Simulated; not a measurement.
# Ga: a trial structure relaxed, part 2 of 3

Aim: relax Ga from this start, graphite type (P6_3/mmc, No. 194), and see where it ends.

DFT r2SCAN, scalar-relativistic, plane waves, PAW. The steps go on from the part before.

## (3) Coarse relaxation

Edit input.yaml of step 2 so:

```diff
@@ -23 +23,6 @@
   eigenvalues: true
+relax:
+  adjacent_minimum: "off"
+  f_tol: 0.04
+  max_steps: 70
+  cell: { stress_tol: 0.4 }
```

The program printed:

```text
Warning: RAYON_NUM_THREADS=1 ignored (pool sized by the plan → 1); use --threads N
Engine: dft, x86_64-unknown-linux-gnu
Pseudopotentials: kind: paw
Pseudopotential: Ga, paw, valence charge 13, recommended cutoff 500 eV (meta_gga), Ga.paw
Functional definition: r2SCAN
  parameter k0 = 0.174
  parameter k1 = 0.065
  parameter a1 = 4.9479
  exchange = r2scan_x(k0 = k0, k1 = k1, a1 = a1)
  correlation = r2scan_c
Crystal: 4 atoms, lattice volume = 82.683 Å³
Basis set: ecut = 500 eV, 2055 PW (Γ), exchange–correlation on 96×96×288 points (64 copies of the dense FFT grid, shifted against one another)
Bands: 32, of which v1, the nominal top of the filled ones, is band 26 counted from 1 (25 counted from 0)
Symmetry: 24 space group operations
Space group: P63/mmc (ITA 194), of the structure as read, at distance tolerance 4.4e-5 Å
k-points: 14 of 72
Non-local potential: Ga, projectors of the file, l = 0: 2, l = 1: 2, l = 2: 3, l = 3: 1
PAW form: soft (Blöchl's): semilocal exchange-correlation on the pseudo side does not see the compensation charge
PAW frozen core: Ga, regenerated for the run's functional (the file was generated under x = pbe(κ = 0.804, μ = 0.2195149727645171), c = pbe(β = 0.06672455060314922))
PAW one-centre angular grid: Ga, 590 points (default); XC on 160 Gauss nodes
Initial density: superposition of atomic densities (neutral atoms: chi_scale 0, normalization atom), corrected by the library's trained network
Initial wavefunctions: pseudopotential atomic-orbital guess
Functional: x = r2scan, c = r2scan; τ floored in thin density (d = 2e-4 eV/Å³)
SCF iter   1: F=-15145.901315 eV  HF=-15145.943856 eV  |F-HF|=4.25e-2  |Δ(HF+E_count)|=         —  Δρ=8.85e-3  dr2=7.63e-2  dr2_τ=5.43e-2  ethr=1.77e-3  ⟨swp⟩=6.1  Hψ=1995  notcnv=0
preconditioner: auto → LDOS  [metal: Δε(μ)=0.052 eV  Ē_g=18.886 eV  σ=0.100 eV  W_gap=0.28  n_scr=24 (ndim 8)  ℏωp=29.4 eV  f_vac=0.226  D(μ)=1.52/eV (n_scr^D=4)  β→1.0]
SCF iter   2: F=-15145.837954 eV  HF=-15146.055368 eV  |F-HF|=2.17e-1  |Δ(HF+E_count)|=   1.12e-1  Δρ=1.29e-2  dr2=8.30e-2  dr2_τ=6.41e-4  ethr=1.47e-4  ⟨swp⟩=2.7  Hψ=1063  notcnv=0  defer=24
SCF iter   3: F=-15145.973399 eV  HF=-15145.975499 eV  |F-HF|=2.10e-3  |Δ(HF+E_count)|=   7.99e-2  Δρ=1.64e-3  dr2=1.51e-3  dr2_τ=1.83e-5  ethr=1.47e-4  ⟨swp⟩=2.1  Hψ=906  notcnv=0  defer=24
SCF iter   4: F=-15145.975025 eV  HF=-15145.975036 eV  |F-HF|=1.11e-5  |Δ(HF+E_count)|=   4.63e-4  Δρ=1.97e-4  dr2=3.47e-5  dr2_τ=2.80e-7  ethr=2.91e-6  ⟨swp⟩=2.0  Hψ=859  notcnv=0  defer=24
SCF iter   5: F=-15145.975047 eV  HF=-15145.975048 eV  |F-HF|=4.09e-7  |Δ(HF+E_count)|=   1.14e-5  Δρ=3.60e-5  dr2=5.04e-7  dr2_τ=1.10e-8  ethr=6.68e-8  ⟨swp⟩=2.0  Hψ=786  notcnv=0  defer=24
SCF iter   6: F=-15145.975047 eV  HF=-15145.975048 eV  |F-HF|=1.32e-6  |Δ(HF+E_count)|=   6.58e-7  Δρ=3.36e-5  dr2=4.81e-7  dr2_τ=3.14e-9  ethr=1.92e-10  ⟨swp⟩=10.1  Hψ=2493  notcnv=0
SCF iter   7: F=-15145.975048 eV  HF=-15145.975048 eV  |F-HF|=4.55e-11  |Δ(HF+E_count)|=   4.66e-7  Δρ=3.77e-6  dr2=4.95e-9  dr2_τ=9.65e-11  ethr=1.92e-10  ⟨swp⟩=3.9  Hψ=2130  notcnv=0
SCF 1 converged in 7 iterations: F = -15145.975048 eV  dr2 = 4.95e-9
relax step   1: F+E_penalty+E_count = -15145.97504772 eV  Δ(F+E_penalty+E_count) = +0.000e0 eV  max|allowed force component| = 1.295e-16 eV/Å  Δτ_max = 0.0000 Å  P = +80.678 GPa  Ω = 82.683 Å³  (7 SCF iters, dr2 threshold 1.00e-7 eV, accepted)
Crystal: 4 atoms, lattice volume = 90.884 Å³
Basis set: ecut = 500 eV, 2325 PW (Γ), exchange–correlation on 96×96×288 points (64 copies of the dense FFT grid, shifted against one another)
Initial density: handed on by an earlier stage of this run
Initial wavefunctions: those handed on with the density
iter 1 solved again at ethr=1.28e-4 eV; its pass at ethr=3.10e-3 eV (dr2=6.67e-2 eV) is discarded
SCF iter   1: F=-15150.948736 eV  HF=-15150.800333 eV  |F-HF|=1.48e-1  |Δ(HF+E_count)|=         —  Δρ=1.02e-2  dr2=6.56e-2  dr2_τ=8.88e-2  ethr=1.28e-4  ⟨swp⟩=1.6  Hψ=2878  notcnv=0
preconditioner: auto → LDOS  [metal: Δε(μ)=0.056 eV  Ē_g=17.900 eV  σ=0.100 eV  W_gap=0.31  n_scr=24 (ndim 8)  ℏωp=28.1 eV  f_vac=0.244  D(μ)=2.48/eV (n_scr^D=12)  β→1.0]
SCF iter   2: F=-15150.968963 eV  HF=-15150.966312 eV  |F-HF|=2.65e-3  |Δ(HF+E_count)|=   1.66e-1  Δρ=3.40e-3  dr2=4.23e-3  dr2_τ=5.58e-5  ethr=1.26e-4  ⟨swp⟩=2.6  Hψ=979  notcnv=0
SCF iter   3: F=-15150.969545 eV  HF=-15150.969361 eV  |F-HF|=1.84e-4  |Δ(HF+E_count)|=   3.05e-3  Δρ=5.16e-4  dr2=9.83e-5  dr2_τ=4.11e-6  ethr=8.14e-6  ⟨swp⟩=2.4  Hψ=904  notcnv=0
SCF iter   4: F=-15150.969356 eV  HF=-15150.969847 eV  |F-HF|=4.91e-4  |Δ(HF+E_count)|=   4.86e-4  Δρ=5.95e-4  dr2=1.87e-4  dr2_τ=1.70e-6  ethr=1.89e-7  ⟨swp⟩=3.2  Hψ=1070  notcnv=0
SCF iter   5: F=-15150.969662 eV  HF=-15150.969662 eV  |F-HF|=1.38e-7  |Δ(HF+E_count)|=   1.86e-4  Δρ=4.64e-5  dr2=1.55e-6  dr2_τ=2.01e-8  ethr=1.89e-7  ⟨swp⟩=2.9  Hψ=1036  notcnv=0
SCF iter   6: F=-15150.969662 eV  HF=-15150.969662 eV  |F-HF|=2.16e-8  |Δ(HF+E_count)|=   6.65e-7  Δρ=8.03e-6  dr2=5.38e-8  dr2_τ=1.67e-9  ethr=7.69e-10  ⟨swp⟩=8.0  Hψ=2483  notcnv=0
SCF 2 converged in 6 iterations: F = -15150.969662 eV  dr2 = 5.38e-8
relax step   2: F+E_penalty+E_count = -15150.96966248 eV  Δ(F+E_penalty+E_count) = -4.995e0 eV  max|allowed force component| = 5.551e-17 eV/Å  Δτ_max = 0.0000 Å  P = +50.309 GPa  Ω = 90.884 Å³  energy of the carried Pulay correction = -3.072e-3 eV  (6 SCF iters, dr2 threshold 4.00e-7 eV, accepted)
Crystal: 4 atoms, lattice volume = 99.121 Å³
Basis set: ecut = 500 eV, 2553 PW (Γ), exchange–correlation on 96×96×288 points (64 copies of the dense FFT grid, shifted against one another)
iter 1 solved again at ethr=1.12e-4 eV; its pass at ethr=3.10e-3 eV (dr2=5.81e-2 eV) is discarded
SCF iter   1: F=-15154.199692 eV  HF=-15154.065077 eV  |F-HF|=1.35e-1  |Δ(HF+E_count)|=         —  Δρ=8.99e-3  dr2=5.56e-2  dr2_τ=6.91e-2  ethr=1.12e-4  ⟨swp⟩=2.0  Hψ=3243  notcnv=0
preconditioner: auto → LDOS  [metal: Δε(μ)=0.085 eV  Ē_g=17.305 eV  σ=0.100 eV  W_gap=0.40  n_scr=24 (ndim 8)  ℏωp=26.9 eV  f_vac=0.236  D(μ)=2.30/eV (n_scr^D=10)  β→1.0]
SCF iter   2: F=-15154.212591 eV  HF=-15154.214005 eV  |F-HF|=1.41e-3  |Δ(HF+E_count)|=   1.49e-1  Δρ=3.65e-3  dr2=5.72e-3  dr2_τ=5.89e-5  ethr=1.07e-4  ⟨swp⟩=2.7  Hψ=987  notcnv=0
SCF iter   3: F=-15154.213814 eV  HF=-15154.215722 eV  |F-HF|=1.91e-3  |Δ(HF+E_count)|=   1.72e-3  Δρ=1.18e-3  dr2=7.06e-4  dr2_τ=1.05e-5  ethr=1.10e-5  ⟨swp⟩=2.9  Hψ=1160  notcnv=0  defer=1
SCF iter   4: F=-15154.215200 eV  HF=-15154.215138 eV  |F-HF|=6.18e-5  |Δ(HF+E_count)|=   5.84e-4  Δρ=4.03e-4  dr2=1.26e-4  dr2_τ=2.67e-6  ethr=1.36e-6  ⟨swp⟩=3.9  Hψ=1139  notcnv=0  defer=1
SCF iter   5: F=-15154.215242 eV  HF=-15154.215244 eV  |F-HF|=1.63e-6  |Δ(HF+E_count)|=   1.06e-4  Δρ=1.04e-4  dr2=1.38e-5  dr2_τ=1.62e-7  ethr=2.42e-7  ⟨swp⟩=3.0  Hψ=809  notcnv=0  defer=1
SCF iter   6: F=-15154.215250 eV  HF=-15154.215250 eV  |F-HF|=7.42e-8  |Δ(HF+E_count)|=   6.16e-6  Δρ=1.35e-5  dr2=3.09e-7  dr2_τ=2.32e-9  ethr=7.69e-10  ⟨swp⟩=7.5  Hψ=2961  notcnv=0
SCF 3 converged in 6 iterations: F = -15154.215250 eV  dr2 = 3.09e-7
relax step   3: F+E_penalty+E_count = -15154.21524985 eV  Δ(F+E_penalty+E_count) = -3.246e0 eV  max|allowed force component| = 1.619e-16 eV/Å  Δτ_max = 0.0000 Å  P = +30.362 GPa  Ω = 99.121 Å³  energy of the carried Pulay correction = -5.897e-3 eV  (6 SCF iters, dr2 threshold 4.00e-7 eV, accepted)
[... from here on, the SCF cycles and remarks between the steps are left out ...]
relax step   4: F+E_penalty+E_count = -15156.31383430 eV  Δ(F+E_penalty+E_count) = -2.099e0 eV  max|allowed force component| = 1.110e-16 eV/Å  Δτ_max = 0.0000 Å  P = +18.365 GPa  Ω = 107.074 Å³  energy of the carried Pulay correction = -8.421e-3 eV  (9 SCF iters, dr2 threshold 4.00e-7 eV, accepted)
relax step   5: F+E_penalty+E_count = -15157.61438075 eV  Δ(F+E_penalty+E_count) = -1.301e0 eV  max|allowed force component| = 4.811e-16 eV/Å  Δτ_max = 0.0000 Å  P = +10.052 GPa  Ω = 115.705 Å³  energy of the carried Pulay correction = -1.093e-2 eV  (7 SCF iters, dr2 threshold 4.00e-7 eV, accepted)
relax step   6: F+E_penalty+E_count = -15158.32594870 eV  Δ(F+E_penalty+E_count) = -7.116e-1 eV  max|allowed force component| = 4.441e-16 eV/Å  Δτ_max = 0.0000 Å  P = +3.197 GPa  Ω = 123.746 Å³  energy of the carried Pulay correction = -1.312e-2 eV  (8 SCF iters, dr2 threshold 4.00e-7 eV, accepted)
relax step   7: F+E_penalty+E_count = -15158.61161108 eV  Δ(F+E_penalty+E_count) = -2.857e-1 eV  max|allowed force component| = 2.220e-16 eV/Å  Δτ_max = 0.0000 Å  P = +0.137 GPa  Ω = 122.665 Å³  energy of the carried Pulay correction = -1.298e-2 eV  (7 SCF iters, dr2 threshold 4.00e-7 eV, accepted)
relax step   8: F+E_penalty+E_count = -15158.83630914 eV  Δ(F+E_penalty+E_count) = -2.247e-1 eV  max|allowed force component| = 6.853e-17 eV/Å  Δτ_max = 0.0000 Å  P = -1.135 GPa  Ω = 118.206 Å³  energy of the carried Pulay correction = -1.194e-2 eV  (7 SCF iters, dr2 threshold 4.00e-7 eV, accepted)
relax step   9: F+E_penalty+E_count = -15159.08745582 eV  Δ(F+E_penalty+E_count) = -2.511e-1 eV  max|allowed force component| = 9.021e-17 eV/Å  Δτ_max = 0.0000 Å  P = -2.694 GPa  Ω = 113.751 Å³  energy of the carried Pulay correction = -1.086e-2 eV  (7 SCF iters, dr2 threshold 4.00e-7 eV, accepted)
relax step  10: F+E_penalty+E_count = -15159.34735548 eV  Δ(F+E_penalty+E_count) = -2.599e-1 eV  max|allowed force component| = 4.487e-16 eV/Å  Δτ_max = 0.0000 Å  P = -2.859 GPa  Ω = 107.081 Å³  energy of the carried Pulay correction = -9.047e-3 eV  (7 SCF iters, dr2 threshold 4.00e-7 eV, accepted)
relax step  11: F+E_penalty+E_count = -15159.66752084 eV  Δ(F+E_penalty+E_count) = -3.202e-1 eV  max|allowed force component| = 8.789e-17 eV/Å  Δτ_max = 0.0000 Å  P = -2.657 GPa  Ω = 100.474 Å³  energy of the carried Pulay correction = -7.117e-3 eV  (7 SCF iters, dr2 threshold 4.00e-7 eV, accepted)
relax step  12: F+E_penalty+E_count = -15160.06218790 eV  Δ(F+E_penalty+E_count) = -3.947e-1 eV  max|allowed force component| = 9.483e-17 eV/Å  Δτ_max = 0.0000 Å  P = -2.597 GPa  Ω = 94.269 Å³  energy of the carried Pulay correction = -5.177e-3 eV  (8 SCF iters, dr2 threshold 4.00e-7 eV, accepted)
relax step  13: F+E_penalty+E_count = -15160.37869559 eV  Δ(F+E_penalty+E_count) = -3.165e-1 eV  max|allowed force component| = 4.464e-16 eV/Å  Δτ_max = 0.0000 Å  P = -1.580 GPa  Ω = 87.712 Å³  energy of the carried Pulay correction = -2.960e-3 eV  (7 SCF iters, dr2 threshold 4.00e-7 eV, accepted)
relax step  14: F+E_penalty+E_count = -15160.46779022 eV  Δ(F+E_penalty+E_count) = -8.909e-2 eV  max|allowed force component| = 1.712e-16 eV/Å  Δτ_max = 0.0000 Å  P = +1.182 GPa  Ω = 81.140 Å³  energy of the carried Pulay correction = -5.530e-4 eV  (7 SCF iters, dr2 threshold 4.00e-7 eV, accepted)
relax step  15: F+E_penalty+E_count = -15160.47065294 eV  Δ(F+E_penalty+E_count) = -2.863e-3 eV  max|allowed force component| = 7.401e-17 eV/Å  Δτ_max = 0.0000 Å  P = -0.550 GPa  Ω = 82.675 Å³  energy of the carried Pulay correction = -1.165e-3 eV  (6 SCF iters, dr2 threshold 4.00e-7 eV, accepted)
relax step  16: F+E_penalty+E_count = -15160.47175315 eV  Δ(F+E_penalty+E_count) = -1.100e-3 eV  max|allowed force component| = 1.850e-16 eV/Å  Δτ_max = 0.0000 Å  P = +0.035 GPa  Ω = 82.172 Å³  energy of the carried Pulay correction = -9.653e-4 eV  (4 SCF iters, dr2 threshold 4.00e-7 eV, accepted)
relax step  17: F+E_penalty+E_count = -15160.63476652 eV  Δ(F+E_penalty+E_count) = -1.630e-1 eV  max|allowed force component| = 2.244e-16 eV/Å  Δτ_max = 0.0000 Å  P = +2.895 GPa  Ω = 82.172 Å³  stress off target by 4.34e0 GPa  SCF on the basis re-selected at this cell (its energy is not comparable with the rows above)  (8 SCF iters)
relax step  18: F+E_penalty+E_count = -15160.67864635 eV  Δ(F+E_penalty+E_count) = -4.388e-2 eV  max|allowed force component| = 3.377e-16 eV/Å  Δτ_max = 0.0000 Å  P = +1.152 GPa  Ω = 84.279 Å³  energy of the carried Pulay correction = -8.886e-4 eV  (5 SCF iters, dr2 threshold 4.00e-7 eV, accepted)
relax step  19: F+E_penalty+E_count = -15160.68512128 eV  Δ(F+E_penalty+E_count) = -6.475e-3 eV  max|allowed force component| = 1.642e-16 eV/Å  Δτ_max = 0.0000 Å  P = +0.015 GPa  Ω = 86.210 Å³  energy of the carried Pulay correction = -1.625e-3 eV  (4 SCF iters, dr2 threshold 4.00e-7 eV, accepted)
relax step  20: F+E_penalty+E_count = -15160.68574035 eV  Δ(F+E_penalty+E_count) = -6.191e-4 eV  max|allowed force component| = 7.633e-17 eV/Å  Δτ_max = 0.0000 Å  P = -0.146 GPa  Ω = 86.536 Å³  energy of the carried Pulay correction = -1.768e-3 eV  (5 SCF iters, dr2 threshold 4.00e-7 eV, accepted)
Basis set: ecut = 500 eV, 2203 PW (Γ), exchange–correlation on 144×144×160 points (64 copies of the dense FFT grid, shifted against one another)
iter 1 solved again at ethr=1.64e-7 eV; its pass at ethr=3.10e-3 eV (dr2=8.54e-5 eV) is discarded
SCF iter   1: F=-15160.687789 eV  HF=-15160.687067 eV  |F-HF|=7.22e-4  |Δ(HF+E_count)|=         —  Δρ=2.84e-4  dr2=4.01e-6  dr2_τ=2.20e-6  ethr=1.64e-7  ⟨swp⟩=2.6  Hψ=2704  notcnv=0
preconditioner: auto → Resta (q_TF=auto, 2.506 Å⁻¹)  ε∞=4.1  [insulator: Δε(μ)=0.279 eV  Ē_g=16.383 eV  σ=0.100 eV  W_gap=0.94  n_scr=22 (ndim 8)  ℏωp=28.8 eV  f_vac=0.020  D(μ)=0.27/eV (n_scr^D=0)  ε∞_Penn≈4.1]
SCF iter   2: F=-15160.687786 eV  HF=-15160.687591 eV  |F-HF|=1.95e-4  |Δ(HF+E_count)|=   5.24e-4  Δρ=1.56e-4  dr2=2.64e-6  dr2_τ=3.09e-6  ethr=7.72e-9  ⟨swp⟩=2.0  Hψ=812  notcnv=0
SCF iter   3: F=-15160.687787 eV  HF=-15160.687781 eV  |F-HF|=6.14e-6  |Δ(HF+E_count)|=   1.90e-4  Δρ=2.87e-5  dr2=5.24e-8  dr2_τ=1.26e-7  ethr=5.07e-9  ⟨swp⟩=2.0  Hψ=812  notcnv=0
SCF iter   4: F=-15160.687787 eV  HF=-15160.687787 eV  |F-HF|=5.32e-8  |Δ(HF+E_count)|=   6.45e-6  Δρ=6.21e-6  dr2=8.31e-9  dr2_τ=3.60e-9  ethr=1.01e-10  ⟨swp⟩=2.4  Hψ=842  notcnv=0
SCF iter   5: F=-15160.687787 eV  HF=-15160.687787 eV  |F-HF|=7.59e-10  |Δ(HF+E_count)|=   6.36e-8  Δρ=1.46e-6  dr2=1.57e-9  dr2_τ=2.01e-11  ethr=4.92e-12  ⟨swp⟩=5.5  Hψ=1901  notcnv=0
SCF 21 converged in 5 iterations: F = -15160.687787 eV  dr2 = 1.57e-9
relax step  21: F+E_penalty+E_count = -15160.68778703 eV  Δ(F+E_penalty+E_count) = -2.047e-3 eV  max|allowed force component| = 9.714e-17 eV/Å  Δτ_max = 0.0000 Å  P = -0.128 GPa  Ω = 86.536 Å³  stress off target by 1.63e-1 GPa  SCF on the basis re-selected at this cell (its energy is not comparable with the rows above)  (5 SCF iters)
basis re-selected at this cell: Δ(F+E_penalty+E_count) = -2.047e-3 eV, ΔP = +0.017 GPa vs the last step (what re-selecting the basis moved, of the pressure what is left beyond the Pulay correction that the steps carried, after the strain that the cell walked since its last selection, with what the two solves' SCF thresholds leave and, on support functions, any second-order correction that the steps lacked; it is no measure of the basis error at this ecutwfc). The dense FFT grid was sized anew with the basis: this SCF ran on 36×36×40 points, the steps before it on 32×32×40, so part of this shift can come from that change (see relax.cell in the input reference). This SCF's stress stands 1.63e-1 GPa from its target on what of the cell is left free (relax.cell.stress_tol is 4.00e-1 GPa) and its largest allowed force component is 9.71e-17 eV/Å (relax.f_tol is 4.00e-2 eV/Å): within both
SCF converged after 5 iterations
Free energy (F): -15160.687787 eV
Harris-Foulkes:  -15160.687787 eV  (|F-HF|=7.59e-10)
Internal energy: -15160.686459 eV  (E = F + TS)
E sigma→0 (E₀):  -15160.687123 eV
Entropy (-TS):   -0.001328 eV (-0.332 meV/atom)
Fermi energy:    7.944898 eV
--- Per-component energies (eV) ---
  E_band       = -263.070194
  E_kinetic    = 457.319708
  E_local      = -7934.133450  (includes V_loc(G=0)·N_el)
  E_nonlocal   = 1694.516722
  E_hartree    = 3708.176628
  E_xc         = -250.132682
  E_vxc        = -239.380069  (∫ρ·V_xc dr)
  E_paw        = -7998.934224  (= ΣΔE_a)
  E_vpaw       = -1670.982691  (= ΣTr[D̂ρ^β])
  E_aug_tail   = -0.000149  (compensation charges beyond the density's cutoff)
  E_vtau       = 13.236334  (kinetic-family band-sum trace: ∫τ·v_τ [+ j·A + Jᵃ·Aᵃ] dr)
  E_ewald      = -4834.886732
  E_core_change = -2.612279  (= ΣΔE_core)
  E_smearing   = -0.001328  (= −TS)
  E_closure    = 0.000000  (closes the sum)
  Σ components = -15160.687787   (vs F -15160.687787, Δ=0.00e0)
--- Forces (eV/Å), atoms counted from 1 ---
  atom   1  Ga     0.00000000     0.00000000    -0.00000000
  atom   2  Ga    -0.00000000     0.00000000     0.00000000
  atom   3  Ga    -0.00000000    -0.00000000    -0.00000000
  atom   4  Ga     0.00000000     0.00000000     0.00000000
  max |Σ_I F_I| component: 1.85e-17 eV/Å
--- Stress (GPa, compression-positive) ---
       -0.162595       0.000000      -0.000000
        0.000000      -0.162595      -0.000000
       -0.000000      -0.000000      -0.059714
  P = ⅓ Tr σ = -0.1283 GPa (-1.283 kbar)
--- Band table (eV; the first three rows and the last of 14) ---
  k-point 0: bands = ["-7.8787", "-7.8562", "-7.7626", "-7.7626", "-7.7591", "-7.7591", "-7.6974", "-7.6974", "-7.6858", "-7.6858", "-7.6474", "-7.4312", "-7.4312", "-7.3597", "-7.3597", "-7.3070", "-7.3070", "-7.1736", "-7.1736", "-7.0737", "-3.0715", "1.8558", "4.0423", "7.1576", "7.2212", "7.2212", "8.7647", "8.7647", "10.0989", "12.2319", "12.9883", "12.9883"]
  k-point 1: bands = ["-7.8457", "-7.8457", "-7.7622", "-7.7622", "-7.7622", "-7.7622", "-7.6854", "-7.6854", "-7.6854", "-7.6854", "-7.3741", "-7.3741", "-7.3318", "-7.3318", "-7.3318", "-7.3318", "-7.3125", "-7.3125", "-7.3125", "-7.3125", "-1.6184", "-1.6184", "7.8275", "7.8275", "8.3002", "8.3002", "8.3002", "8.3002", "10.3457", "10.3457", "11.9192", "11.9192"]
  k-point 2: bands = ["-7.8743", "-7.8495", "-7.7929", "-7.7828", "-7.7341", "-7.7339", "-7.7301", "-7.7236", "-7.7098", "-7.7075", "-7.6462", "-7.4455", "-7.4279", "-7.3349", "-7.3202", "-7.2846", "-7.2772", "-7.1755", "-7.1724", "-7.0671", "-2.7868", "2.0266", "4.3298", "4.5406", "6.4230", "7.1293", "9.4173", "9.6879", "11.2356", "11.5265", "12.5865", "12.8405"]
  k-point 13: bands = ["-7.8387", "-7.8387", "-7.8228", "-7.8228", "-7.7744", "-7.7744", "-7.7406", "-7.7406", "-7.7306", "-7.7306", "-7.3560", "-7.3560", "-7.3457", "-7.3457", "-7.3160", "-7.3160", "-7.2940", "-7.2940", "-7.1472", "-7.1472", "0.9182", "0.9182", "1.6250", "1.6250", "4.5542", "4.5542", "11.9337", "11.9337", "12.4766", "12.4766", "13.9403", "13.9403"]
--- Relaxed structure (19 steps of the walk, 19 accepted, 2 SCFs on fresh bases) ---
  F+E_penalty+E_count = -15160.68778703 eV   max|allowed force component| = 9.714e-17 eV/Å   (the final SCF, on the basis selected at the relaxed cell)
  cell:  # Å, volume = 86.5355 Å³
    - [4.417837181846673, -4.1958025358353784e-33, -1.9291046141771854e-34]
    - [-2.2089185909233366, 3.8259592292626716, -3.973155745323376e-18]
    - [0.0, -1.2495241473252543e-17, 5.1196975059298]
  atoms:
    - { symbol: Ga, position: [-2.359264181874364e-33, -4.044452883213195e-33, 0.25] }
    - { symbol: Ga, position: [1.925929944387236e-33, 3.4666738998970245e-33, 0.7500000000000001] }
    - { symbol: Ga, position: [0.3333333333333333, 0.6666666666666667, 0.7500000000000001] }
    - { symbol: Ga, position: [0.6666666666666667, 0.33333333333333337, 0.25] }
```

It took 67 s on 1 thread of an x86-64 CPU, shared host; peak memory 0.66 GiB.

The steps of the relaxation:

| step | E - E(step 1) (eV/cell) | largest force component (eV/Å) | pressure (GPa) | volume (Å³) |
| --- | --- | --- | --- | --- |
| 1 | 0.0000 | 0.0000 | 80.68 | 82.68 |
| 2 | -4.9946 | 0.0000 | 50.31 | 90.88 |
| 3 | -8.2402 | 0.0000 | 30.36 | 99.12 |
| 4 | -10.3388 | 0.0000 | 18.37 | 107.07 |
| 5 | -11.6393 | 0.0000 | 10.05 | 115.71 |
| 6 | -12.3509 | 0.0000 | 3.20 | 123.75 |
| 7 | -12.6366 | 0.0000 | 0.14 | 122.67 |
| 8 | -12.8613 | 0.0000 | -1.14 | 118.21 |
| 9 | -13.1124 | 0.0000 | -2.69 | 113.75 |
| 10 | -13.3723 | 0.0000 | -2.86 | 107.08 |
| 11 | -13.6925 | 0.0000 | -2.66 | 100.47 |
| 12 | -14.0871 | 0.0000 | -2.60 | 94.27 |
| 13 | -14.4036 | 0.0000 | -1.58 | 87.71 |
| 14 | -14.4927 | 0.0000 | 1.18 | 81.14 |
| 15 | -14.4956 | 0.0000 | -0.55 | 82.68 |
| 16 | -14.4967 | 0.0000 | 0.03 | 82.17 |
| 17 | -14.6597 | 0.0000 | 2.90 | 82.17 |
| 18 | -14.7036 | 0.0000 | 1.15 | 84.28 |
| 19 | -14.7101 | 0.0000 | 0.01 | 86.21 |
| 20 | -14.7107 | 0.0000 | -0.15 | 86.54 |
| 21 | -14.7127 | 0.0000 | -0.13 | 86.54 |

Step 1 is the start. Steps 17, 21 each repeat the geometry before them on a plane-wave basis chosen anew, so the energy can jump there without any move.

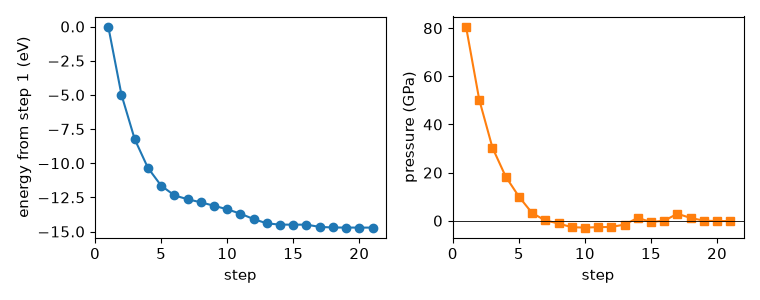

Energy and pressure along the relaxation.

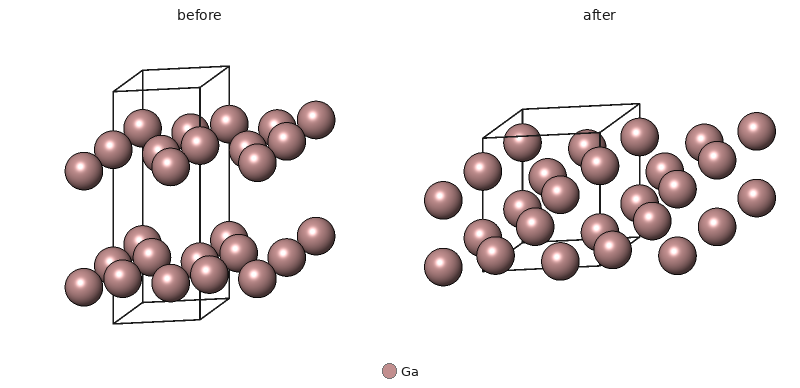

Before and after, at one scale.

|  | before | after | change |
| --- | --- | --- | --- |
| a (Å) | 3.273 | 4.418 | +35.0 % |
| b (Å) | 3.273 | 4.418 | +35.0 % |
| c (Å) | 8.914 | 5.120 | -42.6 % |
| volume (Å³/atom) | 20.67 | 21.63 | +4.7 % |
| shortest distance (Å) | 1.890 | 2.551 | +35.0 % |
| space group (0.01 Å) | P6_3/mmc | P6_3/mmc | same |

Forces and stress were held to the start's 24 operations: a distortion of lower symmetry was not tested.

(Part 2 of 3 ends here.)
